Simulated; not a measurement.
**H2: geometry relaxation**

System: H2.
Method: RKS PBE0-D4/def2-SVPD.

Figures and captions count atoms from 1; the log counts them from 0 in places.

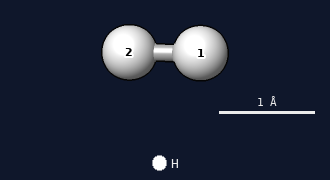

Fig. 1: The structure as given in the input (ball-and-stick view, seen at a tilt; atoms are numbered from 1 in the order of the input). Bond lengths as drawn: H–H 0.77 Å.

**The input**
```yaml
crystal:
  periodic: [false, false, false]
  atoms:
    - { symbol: H, position_ang: [0.0, 0.0, -0.02378] }
    - { symbol: H, position_ang: [0.0, 0.0, 0.74378] }
basis:
  gaussian: { orbitals: def2-SVPD }
hamiltonian:
  xc: pbe0
  dispersion: d4
output:
  forces: true
relax:
  f_tol: 0.003
  max_steps: 120
```

Launched with:
```bash
dft run input.yaml --threads 1 --pin off --max-ram 2560MiB --backend cpu --events-out ev --progress --plain --runs-dir out
```

**The program's output**
```
The last accepted step is kept in [file] (removed where the run ends without a failure and the disk answers)
Engine: dft, aarch64-unknown-linux-gnu
Functional definition: PBE0
  parameter a = 0.25
  parameter kappa = 0.804
  parameter beta = 0.06672455060314922
  exchange = (1 - a)*pbe_x(kappa = kappa, mu = beta*pi^2/3) + a*exact_x
  correlation = pbe_c(beta = beta)
128 factors; their error is unknown
mean field evaluation 1: about -31.6113 eV, gradient 3.8e0 eV
mean field evaluation 2: about -31.6678 eV, gradient 5.0e-1 eV
mean field evaluation 4: about -31.6671 eV, gradient 3.6e-2 eV
mean field evaluation 8: about -31.6671 eV, gradient 3.2e-5 eV
mean field -31.66711906 eV, -1.1637451608 hartree, gradient 3.2e-5 eV, S^2 0.000000; 0 other end points of the search recorded, 0 dependent functions left out
the calculation of the forces begins
reference -31.66712991 eV, -1.1637455595 hartree; 1, 1 occupied and 15, 15 virtual orbitals, 128 factors
relax step   1: F+E_penalty+E_count = -31.66873680 eV  Δ(F+E_penalty+E_count) = +0.000e0 eV  max|allowed force component| = 2.490e-1 eV/Å  Δτ_max = 0.0000 Å  (16 SCF iters, accepted)
these checks for a lower state are left out or cut short: starts, cluster_reference, orbital_swaps, neighbouring_geometries, increment
128 factors; their error is unknown
mean field evaluation 16: about -31.6680 eV, gradient 6.5e-5 eV
mean field -31.66802021 eV, -1.1637782772 hartree, gradient 6.5e-5 eV, S^2 0.000000; 0 other end points of the search recorded, 0 dependent functions left out
the calculation of the forces begins
reference -31.66803102 eV, -1.1637786746 hartree; 1, 1 occupied and 15, 15 virtual orbitals, 128 factors
relax step   2: F+E_penalty+E_count = -31.66963286 eV  Δ(F+E_penalty+E_count) = -8.961e-4 eV  max|allowed force component| = 1.326e-2 eV/Å  Δτ_max = 0.0038 Å  (16 SCF iters, accepted)
these checks for a lower state are left out or cut short: starts, cluster_reference, orbital_swaps, neighbouring_geometries, increment
128 factors; their error is unknown
mean field -31.66802246 eV, -1.1637783600 hartree, gradient 1.8e-5 eV, S^2 0.000000; 0 other end points of the search recorded, 0 dependent functions left out
the calculation of the forces begins
reference -31.66803327 eV, -1.1637787575 hartree; 1, 1 occupied and 15, 15 virtual orbitals, 128 factors
relax step   3: F+E_penalty+E_count = -31.66963533 eV  Δ(F+E_penalty+E_count) = -2.469e-6 eV  max|allowed force component| = 2.594e-5 eV/Å  Δτ_max = 0.0002 Å  (11 SCF iters, accepted)
128 factors; their error is unknown
mean field evaluation 32: about -31.6680 eV, gradient 3.2e-5 eV
```

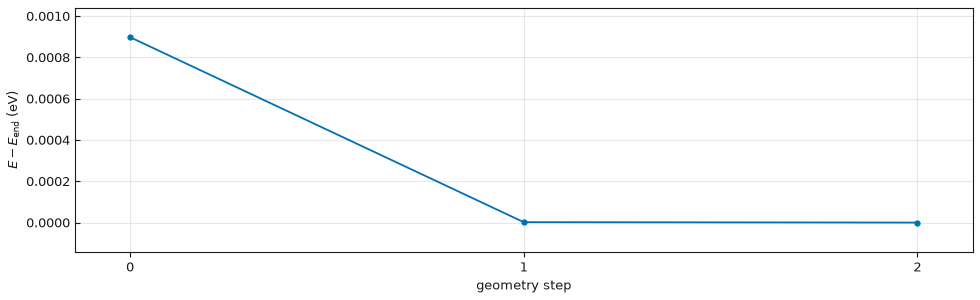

Fig. 2: Progress of the relaxation, step by step (the first geometry is step 0 here and step 1 in the log). The atoms keep their places after the best rigid fit (all moves are under 0.005 Å). Among the contacts that change: H1–H2 0.768 → 0.760 Å. The energy falls by 0.001 eV in 2 geometry steps. The largest force component goes from 0.25 to under 0.0001 eV/Å. (Atoms are counted from 1 in the order of the input.)

```
mean field -31.66802246 eV, -1.1637783600 hartree, gradient 1.6e-5 eV, S^2 0.000000; 1 other end points of the search recorded, 0 dependent functions left out
the calculation of the forces begins
reference -31.66803327 eV, -1.1637787575 hartree; 1, 1 occupied and 15, 15 virtual orbitals, 128 factors
Total energy: -31.66964615 eV, -1.1638380294 hartree
Atom 0 at     0.000000    -0.000000    -0.020199 Å, force    -0.000000    -0.000000     0.000026 eV/Å
Atom 1 at    -0.000000     0.000000     0.740199 Å, force    -0.000000    -0.000000    -0.000026 eV/Å
Dipole moment:    -0.000000     0.000000     0.000000 e Å
```

**Trajectory as extended XYZ (Å, eV, eV/Å), 3 frames, from step=1 to step=3**
```
2
Properties=species:S:1:pos:R:3:forces:R:3 step=1 energy=-31.66874
H     0.0000    0.0000   -0.0238    0.0000   0.0000   0.2490
H     0.0000    0.0000    0.7438    0.0000   0.0000  -0.2490
2
Properties=species:S:1:pos:R:3:forces:R:3 step=2 energy=-31.66963
H     0.0000    0.0000   -0.0200    0.0000   0.0000  -0.0133
H     0.0000    0.0000    0.7400    0.0000   0.0000   0.0133
2
Properties=species:S:1:pos:R:3:forces:R:3 step=3 energy=-31.66963
H     0.0000    0.0000   -0.0202    0.0000   0.0000   0.0000
H     0.0000    0.0000    0.7402    0.0000   0.0000   0.0000
```

**Summary**

```csv
quantity,value
outcome,converged
total energy,−31.6696 eV
mean-field energy,−31.6680 eV
largest force (length of the vector) at the end,under 0.001 eV/Å
hardware,"1 thread of Arm Neoverse V2, 112 GiB of memory available, shared host"
peak memory,0.065 GiB
```

The run behind this (2 atoms in its input) took 0.24 s of wall time on one thread of Arm Neoverse V2. The machine was shared with other jobs. The program was a development build.
